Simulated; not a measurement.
# GaSb wire along [111], 38 atoms a period, H-terminated: bands along the axis

Wanted: the relaxed geometry and the bands of the GaSb wire along [111], 38 atoms a period, H-terminated.

Calculated with an electronic-structure code; DFT PBE, plane waves, PAW; relaxation of a wire's period; PAW set soft_1, in the first sound run; inputs show where later runs differ.

## Step 1: Set-up

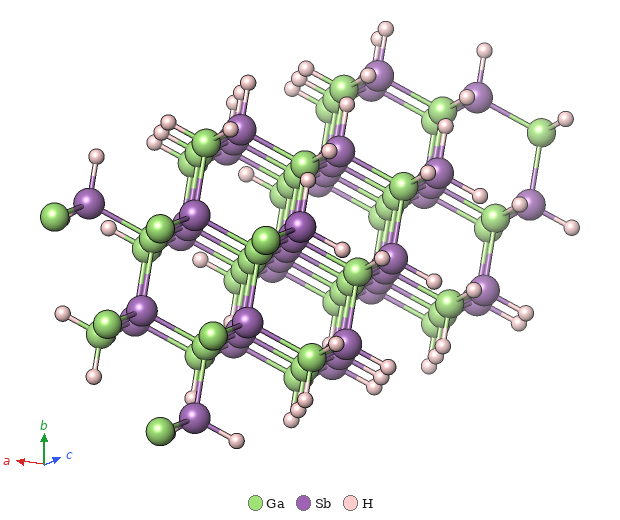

The cell as given, at a slant to the c axis (gallium green, antimony purple, hydrogen pink). 1×1×2 cells are drawn. Some periodic images of atoms are drawn too.

The cell holds 68 atoms: 19 Ga, 19 Sb and 30 H. Its edges and angles: a = 18.440 Å, b = 20.080 Å, c = 10.756 Å, α = 90.0°, β = 90.0°, γ = 90.0°. Vacuum lies along a and b. The structure's axis is c.

## Step 2: The relaxed wire

Band widths follow the bond lengths, so the wire is relaxed first. The atoms and the third cell vector are free; the box across stays fixed as vacuum. A Fermi-Dirac smearing is set since the result may be a metal. The pressure printed is a third of the stress's trace over the whole box, vacuum included; only the stress along the axis is relaxed.

Input file input.yaml:

```yaml
crystal:
  lattice:
    - [18.44, 0.0, 0.0]
    - [0.0, 20.08, 0.0]
    - [0.0, 0.0, 10.756035515]
  atoms:
    - { symbol: Ga, position: [0.380934684, 0.432891988, 0.0] }
    - { symbol: Ga, position: [0.500000115, 0.243507883, 0.0] }
    - { symbol: Ga, position: [0.619065547, 0.432891988, 0.0] }
    - { symbol: Sb, position: [0.261869253, 0.622276092, 0.25] }
    - { symbol: Sb, position: [0.380934684, 0.432891988, 0.25] }
    - { symbol: Sb, position: [0.500000115, 0.243507883, 0.25] }
    - { symbol: Sb, position: [0.500000115, 0.622276092, 0.25] }
    - { symbol: Sb, position: [0.619065547, 0.432891988, 0.25] }
    - { symbol: Sb, position: [0.738130978, 0.622276092, 0.25] }
    - { symbol: H, position: [0.191909133, 0.406856539, 0.284368576] }
    - { symbol: H, position: [0.261869253, 0.295578779, 0.284368576] }
    - { symbol: H, position: [0.430039996, 0.785624749, 0.284368576] }
    - { symbol: H, position: [0.569960235, 0.785624749, 0.284368576] }
    - { symbol: H, position: [0.738130978, 0.295578779, 0.284368576] }
    - { symbol: H, position: [0.808091097, 0.406856539, 0.284368576] }
    - { symbol: H, position: [0.184381779, 0.581192531, 0.304233117] }
    - { symbol: H, position: [0.261869253, 0.704443215, 0.304233117] }
    - { symbol: H, position: [0.422512642, 0.202424321, 0.304233117] }
    - { symbol: H, position: [0.577487589, 0.202424321, 0.304233117] }
    - { symbol: H, position: [0.738130978, 0.704443215, 0.304233117] }
    - { symbol: H, position: [0.815618452, 0.581192531, 0.304233117] }
    - { symbol: Ga, position: [0.261869253, 0.369763953, 0.333333333] }
    - { symbol: Ga, position: [0.380934684, 0.559148058, 0.333333333] }
    - { symbol: Ga, position: [0.500000115, 0.369763953, 0.333333333] }
    - { symbol: Ga, position: [0.500000115, 0.748532162, 0.333333333] }
    - { symbol: Ga, position: [0.619065547, 0.559148058, 0.333333333] }
    - { symbol: Ga, position: [0.738130978, 0.369763953, 0.333333333] }
    - { symbol: Sb, position: [0.261869253, 0.369763953, 0.583333333] }
    - { symbol: Sb, position: [0.380934684, 0.559148058, 0.583333333] }
    - { symbol: Sb, position: [0.500000115, 0.369763953, 0.583333333] }
    - { symbol: Sb, position: [0.500000115, 0.748532162, 0.583333333] }
    - { symbol: Sb, position: [0.619065547, 0.559148058, 0.583333333] }
    - { symbol: Sb, position: [0.738130978, 0.369763953, 0.583333333] }
    - { symbol: H, position: [0.191909133, 0.533112609, 0.61770191] }
    - { symbol: H, position: [0.310974565, 0.722496714, 0.61770191] }
    - { symbol: H, position: [0.380934684, 0.232450744, 0.61770191] }
    - { symbol: H, position: [0.619065547, 0.232450744, 0.61770191] }
    - { symbol: H, position: [0.689025666, 0.722496714, 0.61770191] }
    - { symbol: H, position: [0.808091097, 0.533112609, 0.61770191] }
    - { symbol: H, position: [0.184381779, 0.328680391, 0.63756645] }
    - { symbol: H, position: [0.500000115, 0.830699285, 0.63756645] }
    - { symbol: H, position: [0.815618452, 0.328680391, 0.63756645] }
    - { symbol: Ga, position: [0.261869253, 0.496020023, 0.666666667] }
    - { symbol: Ga, position: [0.380934684, 0.306635918, 0.666666667] }
    - { symbol: Ga, position: [0.380934684, 0.685404127, 0.666666667] }
    - { symbol: Ga, position: [0.500000115, 0.496020023, 0.666666667] }
    - { symbol: Ga, position: [0.619065547, 0.685404127, 0.666666667] }
    - { symbol: Ga, position: [0.619065547, 0.306635918, 0.666666667] }
    - { symbol: Ga, position: [0.738130978, 0.496020023, 0.666666667] }
    - { symbol: Sb, position: [0.261869253, 0.496020023, 0.916666667] }
    - { symbol: Sb, position: [0.380934684, 0.306635918, 0.916666667] }
    - { symbol: Sb, position: [0.380934684, 0.685404127, 0.916666667] }
    - { symbol: Sb, position: [0.500000115, 0.496020023, 0.916666667] }
    - { symbol: Sb, position: [0.619065547, 0.685404127, 0.916666667] }
    - { symbol: Sb, position: [0.619065547, 0.306635918, 0.916666667] }
    - { symbol: Sb, position: [0.738130978, 0.496020023, 0.916666667] }
    - { symbol: H, position: [0.191909133, 0.659368679, 0.951035243] }
    - { symbol: H, position: [0.500000115, 0.169322709, 0.951035243] }
    - { symbol: H, position: [0.808091097, 0.659368679, 0.951035243] }
    - { symbol: H, position: [0.184381779, 0.454936461, 0.970899784] }
    - { symbol: H, position: [0.30344721, 0.265552356, 0.970899784] }
    - { symbol: H, position: [0.380934684, 0.76757125, 0.970899784] }
    - { symbol: H, position: [0.619065547, 0.76757125, 0.970899784] }
    - { symbol: H, position: [0.696553021, 0.265552356, 0.970899784] }
    - { symbol: H, position: [0.815618452, 0.454936461, 0.970899784] }
    - { symbol: Ga, position: [0.261869253, 0.622276092, 0.0] }
    - { symbol: Ga, position: [0.500000115, 0.622276092, 0.0] }
    - { symbol: Ga, position: [0.738130978, 0.622276092, 0.0] }
kpoints:
  mp_grid: { grid: [1, 1, 8] }
scf:
  occupations: { method: fermi_dirac, width: 0.05 }
hamiltonian:
  xc: pbe
  pseudopotentials: { kind: paw, paw: { folder: soft_1 } }
relax:
  cell: { fix: [a, b, alpha, beta, gamma] }
  max_steps: 45
  f_tol: 0.03
```

Started as:

```console
$ dft run input.yaml --threads 8 --pin off --max-ram 16384MiB --backend cpu --events-out ev --progress --plain --runs-dir out
```

Numbers of over 12 decimals in the logs are rounded to 6 here.

Output:

```text
Engine: dft, x86_64-unknown-linux-gnu
Pseudopotentials: kind: paw
Pseudopotential: Ga, paw, valence charge 13, recommended cutoff 420 eV (normal), soft_1/Ga.paw
Pseudopotential: Sb, paw, valence charge 15, recommended cutoff 420 eV (normal), soft_1/Sb.paw
Pseudopotential: H, paw, valence charge 1, recommended cutoff 420 eV (normal), soft_1/H.paw
Functional definition: PBE
  parameter kappa = 0.804
  parameter beta = 0.066725
  exchange = pbe_x(kappa = kappa, mu = beta*pi^2/3)
  correlation = pbe_c(beta = beta)
Crystal: 68 atoms, lattice volume = 3982.693 Å³
Basis set: ecut = 420 eV, 77745 PW (Γ), exchange–correlation on 250×270×144 points (8 copies of the dense FFT grid, shifted against one another)
Bands: 349, of which v1, the nominal top of the filled ones, is band 281 counted from 1 (280 counted from 0)
Symmetry: 2 space group operations
Space group: Pm (ITA 6), of the structure as read, at distance tolerance 1.6e-4 Å
k-points: 5 of 8 (time reversal used)
Non-local potential: Ga, projectors of the file, l = 0: 2, l = 1: 2, l = 2: 3, l = 3: 1
Non-local potential: Sb, projectors of the file, l = 0: 2, l = 1: 2, l = 2: 2, l = 3: 1
Non-local potential: H, projectors of the file, l = 0: 2, l = 1: 1
PAW form: soft (Blöchl's): semilocal exchange-correlation on the pseudo side does not see the compensation charge
PAW one-centre angular grid: Ga, 590 points (default); XC on 64 Gauss nodes
PAW one-centre angular grid: Sb, 590 points (default); XC on 64 Gauss nodes
PAW one-centre angular grid: H, 110 points (default); XC on 64 Gauss nodes
Initial density: superposition of atomic densities (neutral atoms: chi_scale 0, normalization atom)
Initial wavefunctions: pseudopotential atomic-orbital guess
Functional: x = pbe(κ = 0.804, μ = 0.219515), c = pbe(β = 0.066725)
SCF iter   1: F=—  HF=-195562.341224 eV  |F-HF|=—  |Δ(HF+E_count)|=         —  Δρ=2.85e-2  dr2=3.24e1  ethr=3.10e-3  ⟨swp⟩=6.4  Hψ=7275  notcnv=0  defer=86
preconditioner: auto → Resta (q_TF=auto, 1.969 Å⁻¹)  ε∞=1.7  [insulator: Δε(μ)=1.631 eV  Ē_g=13.117 eV  σ=0.050 eV  W_gap=1.00  n_scr=512 (ndim 8)  ℏωp=11.3 eV  f_vac=0.585  D(μ)=0.00/eV (n_scr^D=0)  ε∞_Penn≈1.7  vacuum switching on, ρ_ref=1.2e-2 e/Å³]
SCF iter   2: F=—  HF=-195554.445668 eV  |F-HF|=—  |Δ(HF+E_count)|=    7.90e0  Δρ=1.20e-2  dr2=6.65e0  ethr=3.10e-3  ⟨swp⟩=3.0  Hψ=2463  notcnv=0  defer=283
SCF iter   3: F=—  HF=-195553.917193 eV  |F-HF|=—  |Δ(HF+E_count)|=   5.28e-1  Δρ=4.80e-3  dr2=4.86e0  ethr=1.18e-3  ⟨swp⟩=3.0  Hψ=2469  notcnv=0  defer=288
SCF iter   4: F=—  HF=-195553.126844 eV  |F-HF|=—  |Δ(HF+E_count)|=   7.90e-1  Δρ=1.64e-3  dr2=2.06e-1  ethr=8.65e-4  ⟨swp⟩=3.6  Hψ=3234  notcnv=0  defer=270
SCF iter   5: F=—  HF=-195553.128321 eV  |F-HF|=—  |Δ(HF+E_count)|=   1.48e-3  Δρ=7.52e-4  dr2=1.72e-2  ethr=3.67e-5  ⟨swp⟩=3.0  Hψ=2378  notcnv=0  defer=270
SCF iter   6: F=—  HF=-195553.130638 eV  |F-HF|=—  |Δ(HF+E_count)|=   2.32e-3  Δρ=2.57e-4  dr2=2.38e-3  ethr=3.06e-6  ⟨swp⟩=2.0  Hψ=2405  notcnv=0  defer=270
SCF iter   7: F=—  HF=-195553.132044 eV  |F-HF|=—  |Δ(HF+E_count)|=   1.41e-3  Δρ=8.76e-5  dr2=6.85e-4  ethr=4.23e-7  ⟨swp⟩=2.0  Hψ=2477  notcnv=0  defer=270
SCF iter   8: F=—  HF=-195553.132210 eV  |F-HF|=—  |Δ(HF+E_count)|=   1.66e-4  Δρ=2.72e-5  dr2=6.87e-5  ethr=1.22e-7  ⟨swp⟩=2.0  Hψ=2400  notcnv=0  defer=270
SCF iter   9: F=—  HF=-195553.132082 eV  |F-HF|=—  |Δ(HF+E_count)|=   1.29e-4  Δρ=1.48e-5  dr2=1.26e-5  ethr=1.22e-8  ⟨swp⟩=2.0  Hψ=2910  notcnv=0  defer=270
SCF iter  10: F=—  HF=-195553.132093 eV  |F-HF|=—  |Δ(HF+E_count)|=   1.16e-5  Δρ=7.67e-6  dr2=9.47e-6  ethr=2.24e-9  ⟨swp⟩=2.0  Hψ=1930  notcnv=0  defer=270
SCF iter  11: F=—  HF=-195553.132094 eV  |F-HF|=—  |Δ(HF+E_count)|=   4.93e-7  Δρ=2.42e-6  dr2=3.61e-7  ethr=1.68e-9  ⟨swp⟩=2.0  Hψ=2370  notcnv=0  defer=270
SCF iter  12: F=-195553.132094 eV  HF=-195553.132094 eV  |F-HF|=1.73e-8  |Δ(HF+E_count)|=   4.21e-7  Δρ=7.62e-7  dr2=3.83e-8  ethr=1.78e-11  ⟨swp⟩=5.0  Hψ=5786  notcnv=0
SCF 1 converged in 12 iterations: F = -195553.132094 eV  dr2 = 3.83e-8
  greatest PAW one-centre occupation: 0.995 electrons in one spin orbital (limit 2), on the Sb atom at site 5 (counted from 0), in its partial waves of l = 2
relax step   1: F+E_penalty+E_count = -195553.13209411 eV  Δ(F+E_penalty+E_count) = +0.000e0 eV  max|allowed force component| = 6.552e-1 eV/Å  Δτ_max = 0.0000 Å  P = -0.340 GPa  Ω = 3982.693 Å³  fix = [a, b, alpha, beta, gamma]  reactions: a -0.470, b -0.473 GPa; alpha +0.000 GPa/rad  (12 SCF iters, dr2 threshold 1.00e-7 eV, accepted)
Crystal: 68 atoms, lattice volume = 3978.040 Å³
Basis set: ecut = 420 eV, 77641 PW (Γ), exchange–correlation on 250×270×144 points (8 copies of the dense FFT grid, shifted against one another)
Initial density: handed on by an earlier stage of this run
Initial wavefunctions: those handed on with the density
iter 1 solved again at ethr=3.30e-4 eV; its pass at ethr=3.10e-3 eV (dr2=1.85e0 eV) is discarded
SCF iter   1: F=—  HF=-195554.800206 eV  |F-HF|=—  |Δ(HF+E_count)|=         —  Δρ=8.97e-3  dr2=1.88e0  ethr=3.30e-4  ⟨swp⟩=5.4  Hψ=7629  notcnv=0
preconditioner: auto → Resta (q_TF=auto, 1.969 Å⁻¹)  ε∞=1.7  [insulator: Δε(μ)=1.752 eV  Ē_g=13.197 eV  σ=0.050 eV  W_gap=1.00  n_scr=512 (ndim 8)  ℏωp=11.4 eV  f_vac=0.626  D(μ)=0.00/eV (n_scr^D=0)  ε∞_Penn≈1.7  vacuum switching on, ρ_ref=1.3e-2 e/Å³]
SCF iter   2: F=—  HF=-195554.480554 eV  |F-HF|=—  |Δ(HF+E_count)|=   3.20e-1  Δρ=4.41e-3  dr2=3.67e-1  ethr=3.30e-4  ⟨swp⟩=6.6  Hψ=2928  notcnv=0
SCF iter   3: F=—  HF=-195554.491206 eV  |F-HF|=—  |Δ(HF+E_count)|=   1.07e-2  Δρ=1.08e-3  dr2=1.84e-1  ethr=6.53e-5  ⟨swp⟩=3.0  Hψ=2634  notcnv=0  defer=278
SCF iter   4: F=—  HF=-195554.462205 eV  |F-HF|=—  |Δ(HF+E_count)|=   2.90e-2  Δρ=3.40e-4  dr2=1.51e-2  ethr=3.27e-5  ⟨swp⟩=3.2  Hψ=1917  notcnv=0  defer=278
SCF iter   5: F=—  HF=-195554.461078 eV  |F-HF|=—  |Δ(HF+E_count)|=   1.13e-3  Δρ=1.20e-4  dr2=1.18e-3  ethr=2.69e-6  ⟨swp⟩=2.0  Hψ=1750  notcnv=0  defer=278
SCF iter   6: F=—  HF=-195554.461241 eV  |F-HF|=—  |Δ(HF+E_count)|=   1.63e-4  Δρ=4.91e-5  dr2=1.20e-4  ethr=2.10e-7  ⟨swp⟩=2.0  Hψ=2675  notcnv=0  defer=278
SCF iter   7: F=—  HF=-195554.461280 eV  |F-HF|=—  |Δ(HF+E_count)|=   3.87e-5  Δρ=1.96e-5  dr2=1.69e-5  ethr=2.13e-8  ⟨swp⟩=2.0  Hψ=2397  notcnv=0  defer=278
SCF iter   8: F=-195554.461285 eV  HF=-195554.461284 eV  |F-HF|=2.99e-7  |Δ(HF+E_count)|=   4.10e-6  Δρ=6.69e-6  dr2=1.70e-6  ethr=1.21e-9  ⟨swp⟩=4.2  Hψ=5506  notcnv=0
SCF 2 converged in 8 iterations: F = -195554.461285 eV  dr2 = 1.70e-6
[...]
--- Forces (eV/Å), atoms counted from 1 ---
  atom   1  Ga    -0.00279367    -0.00166799    -0.00110353
  atom   2  Ga     0.00000000    -0.00108591    -0.00380793
  atom   3  Ga     0.00279367    -0.00166799    -0.00110353
  atom   4  Sb     0.00134461    -0.00078842     0.00130199
  atom   5  Sb     0.00029242     0.00023800    -0.00133544
  atom   6  Sb    -0.00000000     0.00151318     0.00137397
  atom   7  Sb     0.00000000    -0.00026791    -0.00133437
  atom   8  Sb    -0.00029242     0.00023800    -0.00133544
  atom   9  Sb    -0.00134461    -0.00078842     0.00130199
  atom  10  H      0.00303609    -0.00113273    -0.00002492
  atom  11  H      0.00052644     0.00314058    -0.00002296
  atom  12  H      0.00244049    -0.00197341    -0.00001491
  atom  13  H     -0.00244049    -0.00197341    -0.00001491
  atom  14  H     -0.00052644     0.00314058    -0.00002296
  atom  15  H     -0.00303609    -0.00113273    -0.00002492
  atom  16  H     -0.00209721    -0.00367188    -0.00016735
  atom  17  H      0.00210360     0.00369007    -0.00017266
  atom  18  H     -0.00436834     0.00003005    -0.00016861
  atom  19  H      0.00436834     0.00003005    -0.00016861
  atom  20  H     -0.00210360     0.00369007    -0.00017266
  atom  21  H      0.00209721    -0.00367188    -0.00016735
  atom  22  Ga    -0.00329462    -0.00183727     0.00419907
  atom  23  Ga     0.00056632    -0.00042557     0.00354871
  atom  24  Ga    -0.00000000     0.00066604     0.00342686
  atom  25  Ga    -0.00000000     0.00357894     0.00417895
  atom  26  Ga    -0.00056632    -0.00042557     0.00354871
  atom  27  Ga     0.00329462    -0.00183727     0.00419907
  atom  28  Sb     0.00584902     0.00335071     0.00432698
  atom  29  Sb    -0.00106086     0.00063064     0.00021449
  atom  30  Sb     0.00000000    -0.00122254     0.00026478
  atom  31  Sb     0.00000000    -0.00668732     0.00440949
  atom  32  Sb     0.00106086     0.00063064     0.00021449
  atom  33  Sb    -0.00584902     0.00335071     0.00432698
  atom  34  H     -0.00245105     0.00084304    -0.00118494
  atom  35  H     -0.00192026     0.00175089    -0.00118930
  atom  36  H     -0.00052458    -0.00246962    -0.00120055
  atom  37  H      0.00052458    -0.00246962    -0.00120055
  atom  38  H      0.00192026     0.00175089    -0.00118930
  atom  39  H      0.00245105     0.00084304    -0.00118494
  atom  40  H     -0.00529000    -0.00304549    -0.00164925
[...]
atom  57  H      0.00048784    -0.00026087    -0.00039576
  atom  58  H     -0.00000000     0.00072014    -0.00035766
  atom  59  H     -0.00048784    -0.00026087    -0.00039576
  atom  60  H     -0.00215574     0.00209407     0.00278854
  atom  61  H      0.00075583    -0.00289365     0.00277649
  atom  62  H     -0.00289254     0.00082164     0.00278286
  atom  63  H      0.00289254     0.00082164     0.00278286
  atom  64  H     -0.00075583    -0.00289365     0.00277649
  atom  65  H      0.00215574     0.00209407     0.00278854
  atom  66  Ga    -0.00076022     0.00045399    -0.00376556
  atom  67  Ga    -0.00000000     0.00322141    -0.00110849
  atom  68  Ga     0.00076022     0.00045399    -0.00376556
  max |Σ_I F_I| component: 1.01e-5 eV/Å
--- Stress (GPa, compression-positive) ---
        0.002154      -0.000000       0.000000
       -0.000000       0.000420      -0.000006
        0.000000      -0.000006      -0.003086
  P = ⅓ Tr σ = -0.0002 GPa (-0.002 kbar)
--- Relaxed structure (6 steps of the walk, 6 accepted, 1 SCFs on fresh bases) ---
  F+E_penalty+E_count = -195554.67990089 eV   max|allowed force component| = 6.687e-3 eV/Å   (the final SCF, on the basis selected at the relaxed cell)
  cell:  # Å, volume = 3985.1884 Å³
    - [18.44, 0, 0]
    - [0, 20.08, 0]
    - [0, 0, 10.762774]
  atoms:
    - { symbol: Ga, position: [0.383067, 0.434021, 0.010561] }
    - { symbol: Ga, position: [0.5, 0.238674, -0.00679983] }
    - { symbol: Ga, position: [0.616933, 0.434021, 0.010561] }
    - { symbol: Sb, position: [0.270754, 0.617565, 0.242257] }
    - { symbol: Sb, position: [0.377558, 0.431094, 0.258354] }
    - { symbol: Sb, position: [0.5, 0.252898, 0.242257] }
    - { symbol: Sb, position: [0.5, 0.625862, 0.258339] }
    - { symbol: Sb, position: [0.622442, 0.431094, 0.258354] }
    - { symbol: Sb, position: [0.729246, 0.617565, 0.242257] }
    - { symbol: H, position: [0.189686, 0.411143, 0.285376] }
    - { symbol: H, position: [0.264768, 0.291678, 0.285365] }
    - { symbol: H, position: [0.424908, 0.785276, 0.285381] }
    - { symbol: H, position: [0.575092, 0.785276, 0.285381] }
    - { symbol: H, position: [0.735232, 0.291678, 0.285365] }
    - { symbol: H, position: [0.810314, 0.411143, 0.285376] }
    - { symbol: H, position: [0.192385, 0.585712, 0.302964] }
    - { symbol: H, position: [0.261600, 0.695814, 0.302977] }
    - { symbol: H, position: [0.430779, 0.206498, 0.302960] }
    - { symbol: H, position: [0.569221, 0.206498, 0.302960] }
    - { symbol: H, position: [0.738400, 0.695814, 0.302977] }
    - { symbol: H, position: [0.807615, 0.585712, 0.302964] }
    - { symbol: Ga, position: [0.254306, 0.365763, 0.326643] }
    - { symbol: Ga, position: [0.387380, 0.555730, 0.343318] }
    - { symbol: Ga, position: [0.5, 0.376574, 0.343305] }
    - { symbol: Ga, position: [0.5, 0.756539, 0.326668] }
    - { symbol: Ga, position: [0.612620, 0.555730, 0.343318] }
    - { symbol: Ga, position: [0.745694, 0.365763, 0.326643] }
    - { symbol: Sb, position: [0.268526, 0.373293, 0.576252] }
    - { symbol: Sb, position: [0.380421, 0.559423, 0.591226] }
    - { symbol: Sb, position: [0.5, 0.369211, 0.591219] }
    - { symbol: Sb, position: [0.5, 0.741483, 0.576270] }
    - { symbol: Sb, position: [0.619579, 0.559423, 0.591226] }
    - { symbol: Sb, position: [0.731474, 0.373293, 0.576252] }
    - { symbol: H, position: [0.188600, 0.535148, 0.620506] }
    - { symbol: H, position: [0.307394, 0.724109, 0.620487] }
    - { symbol: H, position: [0.381200, 0.228795, 0.620518] }
    - { symbol: H, position: [0.618800, 0.228795, 0.620518] }
    - { symbol: H, position: [0.692606, 0.724109, 0.620487] }
    - { symbol: H, position: [0.811400459229, 0.535148, 0.620506] }
    - { symbol: H, position: [0.194376, 0.333983, 0.639015] }
    - { symbol: H, position: [0.5, 0.820111, 0.639020] }
    - { symbol: H, position: [0.805624, 0.333983, 0.639015] }
    - { symbol: Ga, position: [0.258685, 0.497016, 0.662428] }
    - { symbol: Ga, position: [0.380277, 0.303604, 0.662437] }
    - { symbol: Ga, position: [0.378402, 0.687446, 0.662429] }
    - { symbol: Ga, position: [0.5, 0.496017, 0.669361] }
    - { symbol: Ga, position: [0.621598, 0.687446, 0.662429] }
    - { symbol: Ga, position: [0.619723, 0.303604, 0.662437] }
    - { symbol: Ga, position: [0.741315, 0.497016, 0.662428] }
    - { symbol: Sb, position: [0.269264, 0.499079, 0.912476] }
    - { symbol: Sb, position: [0.387512, 0.310983, 0.912483] }
    - { symbol: Sb, position: [0.381743, 0.678008, 0.912475] }
    - { symbol: Sb, position: [0.5, 0.496021, 0.920378] }
    - { symbol: Sb, position: [0.618257, 0.678008, 0.912475] }
    - { symbol: Sb, position: [0.612488, 0.310983, 0.912483] }
    - { symbol: Sb, position: [0.730736, 0.499079, 0.912476] }
    - { symbol: H, position: [0.186761, 0.662088, 0.952800] }
    - { symbol: H, position: [0.5, 0.163871, 0.952734] }
    - { symbol: H, position: [0.813239, 0.662088, 0.952800] }
    - { symbol: H, position: [0.194039, 0.459309, 0.969879] }
    - { symbol: H, position: [0.312391, 0.271048, 0.969887] }
    - { symbol: H, position: [0.381642, 0.757718, 0.969880] }
    - { symbol: H, position: [0.618358, 0.757718, 0.969880] }
    - { symbol: H, position: [0.687609, 0.271048, 0.969887] }
    - { symbol: H, position: [0.805961, 0.459309, 0.969879] }
    - { symbol: Ga, position: [0.257317, 0.624693, -0.00680163] }
    - { symbol: Ga, position: [0.5, 0.620023, 0.010541] }
    - { symbol: Ga, position: [0.742683, 0.624693, -0.00680163] }
[key lines of the parts left out:]
SCF converged after 6 iterations
Free energy (F): -195554.679901 eV
Fermi energy:    -0.708888 eV
```

It took 11 min on 8 threads of AMD EPYC 7B13 (Zen 3), shared host; peak memory 13 GiB; 84 min of CPU time.

[end of part 1 of 2]

[Logs are printed without paths, hosts, clocks, repeated set-up lines and the standing remarks that a program may print on its own settings, such as how far it seeks lower states.]

[Hosts, paths, dates, database ids (printed as entryN), source tags and the programs' standing remarks are cut or masked in the printed files.]
